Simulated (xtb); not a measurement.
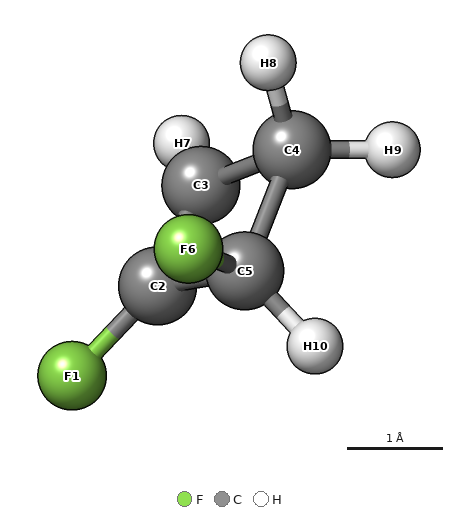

The structure as given in the input (ball-and-stick view, seen at a tilt; atoms are numbered from 1 in the order of the input). Bond lengths as drawn: C–C 1.33 to 1.55 Å, C–F 1.33 to 1.37 Å and C–H 1.07 to 1.09 Å.

C₄H₄F₂ (charge −1): geometry relaxation (part 1 of 5)

- system: C₄H₄F₂, charge −1, multiplicity 2
- method: GFN1-xTB, ddCOSMO solvent ethylacetate (xtb 6.7.1)

The geometry was optimised with GFN2-xTB.

**The input (coord)**
```
$coord angs
     2.2447190     0.3191430    -0.8708910  F
     1.0532640     0.0397110    -0.3474750  C
     0.5539700    -0.9829670     0.3348990  C
    -0.8165880    -0.3523500     0.4328870  C
    -0.2363510     0.8103270    -0.4183480  C
    -0.2555420     2.0328920     0.1950700  F
     0.9405180    -1.9177740     0.6892030  H
    -1.1035030    -0.0385180     1.4338500  H
    -1.6297600    -0.9058590    -0.0318520  H
    -0.6676280     0.9442950    -1.4143440  H
$end
```

**File .CHRG**
```
-1
```

**File .UHF**
```
1
```

Run as:
```bash
xtb coord --gfn 1 --norestart --dipole --cosmo ethylacetate -o vtight | tee run.log
```

**The program's output**
```
* xtb version 6.7.1
   ID    Z sym.   atoms
    1    9 F      1, 6
    2    6 C      2-5
    3    1 H      7-10

           -------------------------------------------------
          |                Calculation Setup                |
           -------------------------------------------------

          program call               : xtb coord --gfn 1 --norestart --dipole --cosmo ethylacetate -o vtight
          coordinate file            : coord
          omp threads                :                     1

           -------------------------------------------------
          |                 G F N 1 - x T B                 |
           -------------------------------------------------

      * Hamiltonian:
        H0-scaling (s, p, d)           1.850000    2.250000    2.000000
        zeta-weighting                 0.000000
      * Dispersion:
        s8                             2.400000
        a1                             0.630000
        a2                             5.000000
        s9                             0.000000
      * Repulsion:
        kExp                           1.500000
        rExp                           1.000000
      * Coulomb:
        alpha                          2.000000
        third order                    atomic
        anisotropic                    false
      * Halogen bond correction:
        rad-scale                      1.300000
        damping                        0.440000

      * Solvation model:               COSMO
        Solvent                        ethylacetate
        Parameter file                 internal GFN1-xTB/ALPB+COSMO
        Dielectric constant                6.0200E+00
        Reference state                gsolv [1 M gas/solution]
        Free energy shift                  0.0000E+00 Eh       0.0000E+00 kcal/mol
        Temperature                        2.9815E+02 K
        Density                            8.8300E-01 kg/L
        Solvent mass                       7.2106E+01 g/mol
        vdW Radii scaling                  1.0000E+00
        Surface tension                    1.0000E-05 Eh       1.5569E+01 dyn/cm
        Grid points                               230 per atom

          ...................................................
          :                      SETUP                      :
          :.................................................:
          :  # basis functions                  32          :
          :  # atomic orbitals                  32          :
          :  # shells                           20          :
          :  # electrons                        35          :
          :  # halogen bonds                     0          :
          :  max. iterations                   250          :
          :  Hamiltonian                  GFN1-xTB          :
          :  restarted?                      false          :
          :  GBSA solvation                   true          :
          :  PC potential                    false          :
          :  electronic temp.          300.0000000     K    :
          :  accuracy                    1.0000000          :
          :  -> integral cutoff          0.2500000E+02      :
          :  -> integral neglect         0.1000000E-07      :
          :  -> SCF convergence          0.1000000E-05 Eh   :
          :  -> wf. convergence          0.2000000E-04 e    :
          :  Broyden damping             0.4000000          :
          :  net charge                         -1          :
          :  unpaired electrons                  1          :
          ...................................................

 iter      E             dE          RMSdq      gap      omega  full diag
   1    -21.2011869 -0.212012E+02  0.944E+00    1.92       0.0  T
   2    -21.2238523 -0.226654E-01  0.561E+00    1.89       1.0  T
   3    -21.2232183  0.633942E-03  0.544E-01    1.95       1.0  T
   4    -21.2237577 -0.539395E-03  0.748E-02    1.98       1.0  T
   5    -21.2239941 -0.236360E-03  0.151E-02    1.97       2.1  T
   6    -21.2240567 -0.625900E-04  0.494E-03    1.97       6.4  T
   7    -21.2240775 -0.208174E-04  0.703E-04    1.97      45.0  T
   8    -21.2240773  0.235047E-06  0.110E-04    1.97     288.1  T
   9    -21.2240767  0.590374E-06  0.342E-05    1.97     925.6  T

   *** convergence criteria satisfied after 9 iterations ***

         #    Occupation            Energy/Eh            Energy/eV
      -------------------------------------------------------------
         1        2.0000           -0.7891207             -21.4731
       ...           ...                  ...                  ...
        12        2.0000           -0.4738458             -12.8940
        13        2.0000           -0.4583964             -12.4736
        14        2.0000           -0.4163587             -11.3297
        15        2.0000           -0.4083294             -11.1112
        16        2.0000           -0.3834103             -10.4331
        17        2.0000           -0.3296405              -8.9700
        18        1.0000           -0.1390341              -3.7833 (HOMO)
        19                         -0.0667995              -1.8177 (LUMO)
        20                         -0.0578317              -1.5737
        21                         -0.0231904              -0.6310
        22                         -0.0165157              -0.4494
        23                          0.0646065               1.7580
       ...                                ...                  ...
        32                          0.8549504              23.2644
      -------------------------------------------------------------
                  HL-Gap            0.0722346 Eh            1.9656 eV
             Fermi-level           -0.1686270 Eh           -4.5886 eV

 SCC (total)                   0 d,  0 h,  0 min,  0.061 sec
 SCC setup                      ...        0 min,  0.000 sec (  0.579%)
 Dispersion                     ...        0 min,  0.000 sec (  0.039%)
 classical contributions        ...        0 min,  0.000 sec (  0.019%)
 integral evaluation            ...        0 min,  0.001 sec (  2.025%)
 iterations                     ...        0 min,  0.052 sec ( 84.943%)
 molecular gradient             ...        0 min,  0.006 sec (  9.674%)
 printout                       ...        0 min,  0.002 sec (  2.705%)

         :::::::::::::::::::::::::::::::::::::::::::::::::::::
         ::                     SUMMARY                     ::
         :::::::::::::::::::::::::::::::::::::::::::::::::::::
         :: total energy             -21.053421351413 Eh    ::
         :: total w/o Gsasa/hb       -21.043104324907 Eh    ::
         :: gradient norm              0.200636463984 Eh/a0 ::
         :: HOMO-LUMO gap              1.965604023751 eV    ::
         ::.................................................::
         :: SCC energy               -21.224076660527 Eh    ::
         :: -> electrostatic           0.151535210439 Eh    ::
         :: -> Gsolv                  -0.090953985020 Eh    ::
         ::    -> Gelec               -0.080636958514 Eh    ::
         ::    -> Gsasa               -0.010317026506 Eh    ::
         ::    -> Ghb                  0.000000000000 Eh    ::
         ::    -> Gshift               0.000000000000 Eh    ::
         :: repulsion energy           0.173476018184 Eh    ::
         :: dispersion energy         -0.002820709070 Eh    ::
         :: halogen bond corr.         0.000000000000 Eh    ::
         :: add. restraining           0.000000000000 Eh    ::
         :: total charge              -1.000000000000 e     ::
         :::::::::::::::::::::::::::::::::::::::::::::::::::::

      -----------------------------------------------------------
     |                   =====================                   |
     |                        A N C O P T                        |
     |                   =====================                   |
     |               Approximate Normal Coordinate               |
     |                Rational Function Optimizer                |
      -----------------------------------------------------------
      -----------------------------------------------------------
     |                   =====================                   |
     |                        A N C O P T                        |
     |                   =====================                   |
     |               Approximate Normal Coordinate               |
     |                Rational Function Optimizer                |
      -----------------------------------------------------------

          ...................................................
          :                      SETUP                      :
          :.................................................:
          :   optimization level         verytight          :
          :   max. optcycles                   200          :
          :   ANC micro-cycles                  20          :
          :   degrees of freedom                24          :
          :.................................................:
          :   RF solver                   davidson          :
          :   write xtbopt.log                true          :
          :   linear?                        false          :
          :   energy convergence         0.1000000E-06 Eh   :
          :   grad. convergence          0.2000000E-03 Eh/α :
          :   maxmium RF displ.          1.0000000          :
          :   Hlow (freq-cutoff)         0.1000000E-01      :
          :   Hmax (freq-cutoff)         5.0000000          :
          :   S6 in model hess.         20.0000000          :
          ...................................................

generating ANC from exact Hessian ...
Using Lindh-Hessian (1995)
 Shifting diagonal of input Hessian by    0.0000000000000000
 Lowest  eigenvalues of input Hessian
    0.000000    0.000000    0.000000    0.000000    0.000000    0.000000
    0.013871    0.039398    0.044600    0.046766    0.050099    0.064140
    0.091857    0.112225    0.133499    0.145699    0.165292    0.227180
 Highest eigenvalues
    1.088277    1.158051    1.344666    1.568447    1.733607    2.143348

........................................................................
.............................. CYCLE    1 ..............................
........................................................................

 iter      E             dE          RMSdq      gap      omega  full diag
   1    -21.2240766 -0.212241E+02  0.107E-05    1.97       0.0  T
   2    -21.2240766  0.228795E-08  0.299E-06    1.97   10573.2  T
   3    -21.2240766  0.588289E-08  0.159E-06    1.97   19835.7  T
     SCC iter.                  ...        0 min,  0.011 sec
     gradient                   ...        0 min,  0.006 sec
 * total energy  :   -21.0534213 Eh     change        0.3832303E-07 Eh
   gradient norm :     0.2006364 Eh/α   predicted     0.0000000E+00 (-100.00%)
   displ. norm   :     0.2537495 α      lambda       -0.3404272E-01
   maximum displ.:     0.1522178 α      in ANC's #10, #14, #23, ...

........................................................................
.............................. CYCLE    2 ..............................
........................................................................

 iter      E             dE          RMSdq      gap      omega  full diag
   1    -21.2141707 -0.212142E+02  0.190E-01    2.84       0.0  T
   2    -21.2148740 -0.703345E-03  0.903E-02    2.80       1.0  T
   3    -21.2149973 -0.123262E-03  0.426E-02    2.80       1.0  T
   4    -21.2150624 -0.650883E-04  0.604E-03    2.80       5.2  T
   5    -21.2150452  0.171454E-04  0.120E-03    2.80      26.4  T
   6    -21.2150390  0.624713E-05  0.224E-04    2.80     141.1  T
   7    -21.2150380  0.963971E-06  0.255E-05    2.80    1241.3  T
   8    -21.2150381 -0.365954E-07  0.669E-06    2.80    4728.3  T
     SCC iter.                  ...        0 min,  0.039 sec
     gradient                   ...        0 min,  0.006 sec
 * total energy  :   -21.0733519 Eh     change       -0.1993061E-01 Eh
   gradient norm :     0.0605296 Eh/α   predicted    -0.1811734E-01 (  -9.10%)
   displ. norm   :     0.1424493 α      lambda       -0.4167753E-02
   maximum displ.:     0.0865891 α      in ANC's #1, #4, #10, ...

........................................................................
.............................. CYCLE    3 ..............................
........................................................................

 iter      E             dE          RMSdq      gap      omega  full diag
   1    -21.2132254 -0.212132E+02  0.123E-01    3.07       0.0  T
   2    -21.2134895 -0.264051E-03  0.518E-02    3.08       1.0  T
   3    -21.2135774 -0.879570E-04  0.210E-02    3.08       1.5  T
   4    -21.2136094 -0.319914E-04  0.682E-03    3.08       4.6  T
   5    -21.2136107 -0.123832E-05  0.113E-03    3.08      28.1  T
   6    -21.2136063  0.431673E-05  0.214E-04    3.08     147.7  T
   7    -21.2136052  0.116364E-05  0.267E-05    3.08    1182.5  T
   8    -21.2136052  0.135346E-07  0.555E-06    3.08    5696.4  T
   9    -21.2136052 -0.781368E-08  0.114E-06    3.08   27772.8  T
     SCC iter.                  ...        0 min,  0.053 sec
     gradient                   ...        0 min,  0.008 sec
 * total energy  :   -21.0763621 Eh     change       -0.3010210E-02 Eh
   gradient norm :     0.0375635 Eh/α   predicted    -0.2126162E-02 ( -29.37%)
   displ. norm   :     0.1834699 α      lambda       -0.2877949E-02
   maximum displ.:     0.1300994 α      in ANC's #1, #3, #23, ...

........................................................................
.............................. CYCLE    4 ..............................
........................................................................
```

Time and hardware: the xtb run behind this (10 atoms in its input) took 0.98 s (wall time) on one thread of Intel Xeon 6975P-C (Granite Rapids). The host was shared with other jobs.
